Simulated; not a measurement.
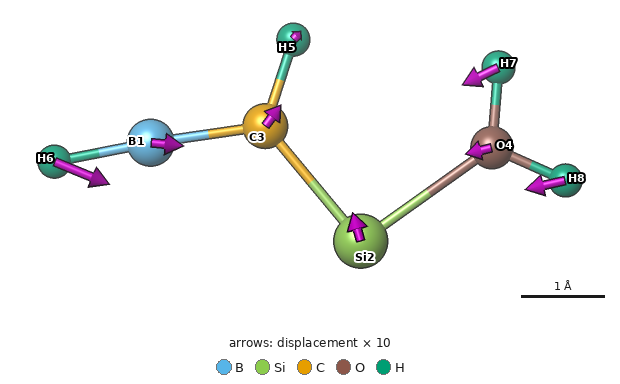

This is a relaxation of CH$_{4}$BOSi (charge +1). The starting structure is drawn; purple arrows show the displacements, magnified 10 times. The two geometries are superimposed by the best rigid fit.

The picture is a ball-and-stick view, seen face on.



Level of theory: RKS PBE0-D4/def2-TZVP. (force threshold 0.005 eV/Å; at most 200 steps)

Question: Atoms of which element are displaced furthest, and by how much?

Answer: Hydrogen: up to 0.074 Å, against 0.042 Å for boron.

Question: What did the optimiser do to the structure, and how much energy did it gain?

Answer: The energy falls by 1.05 kcal/mol in 8 geometry steps. The largest force component goes from 0.67 to 0.0028 eV/Å. H6 moves most after the best rigid fit: 0.074 Å. Largest moves by element: H 0.074 Å, B 0.042 Å, Si 0.038 Å, O 0.034 Å, C 0.034 Å. Among the contacts that change: Si2–O4 1.963 → 1.919 Å, Si2–C3 1.824 → 1.798 Å, B1–H6 1.195 → 1.174 Å, C3–H5 1.110 → 1.092 Å.

Time and hardware: a run of the PBE0-D4/def2-TZVP calculation behind this (8 atoms in its input) took 30 s on 2 threads of Intel Xeon Platinum 8259CL. The command was `dft run in.yaml --threads 2 --pin off --events-out ev --progress --plain --max-ram 4352MiB`. The host was shared with other jobs. The program was a development build.
